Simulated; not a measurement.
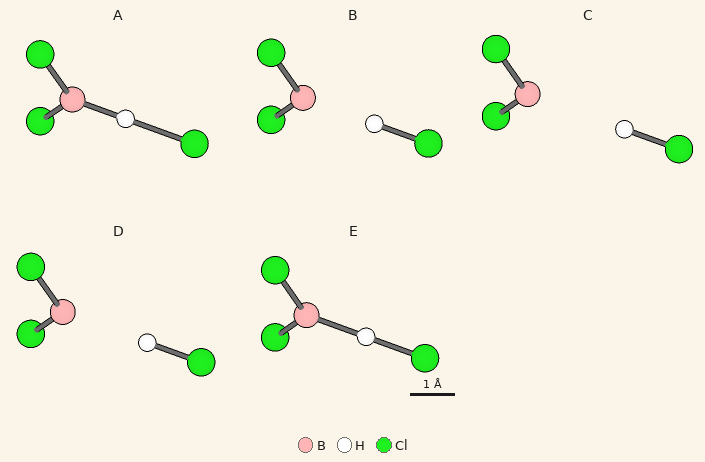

5 geometries from one relaxation of BHCl₃ (multiplicity 2), in shuffled order. The picture is a ball-and-stick view, seen from a free direction.

The run was meant to prepare an end point of a later path (reaction) calculation, from a guessed geometry; whether the relaxed structure still is that end point isn't judged here.

Computed with UKS revPBE/def2-SVP. Settings: collinear spin; force threshold 0.03 eV/Å; at most 50 steps.

Order the frames from highest to lowest energy.

Answer. C, D, B, E, A. They are steps 0, 1, 2, 4, 9, at +5.40 kcal/mol, +4.33 kcal/mol, +3.95 kcal/mol, +1.78 kcal/mol relative to the last. The atom that moves furthest after the best rigid fit is the H atom (0.71 Å). Largest moves by element: H 0.71 Å, B 0.36 Å, Cl 0.36 Å. Among the contacts that change: B–H 2.385 → 1.311 Å, Cl–H 1.345 → 1.696 Å. New bonds form, among them: B–H (2.38 → 1.31 Å). Over 7 accepted moves (9 points after the start) the energy falls by 5.40 kcal/mol. The largest force component goes from 0.76 to 0.0056 eV/Å. The line search rejected the trial steps at points 5, 7 of the run, counted from 0. Cost: 15 s on 2 threads of Intel(R) Xeon(R) Platinum 8488C (Sapphire Rapids) (shared host), peak memory 0.17 GiB.

Limits of the set-up: the start holds two separate molecules, 2.4 Å apart at their closest, whose relative position is a soft coordinate and is computed without a dispersion correction.
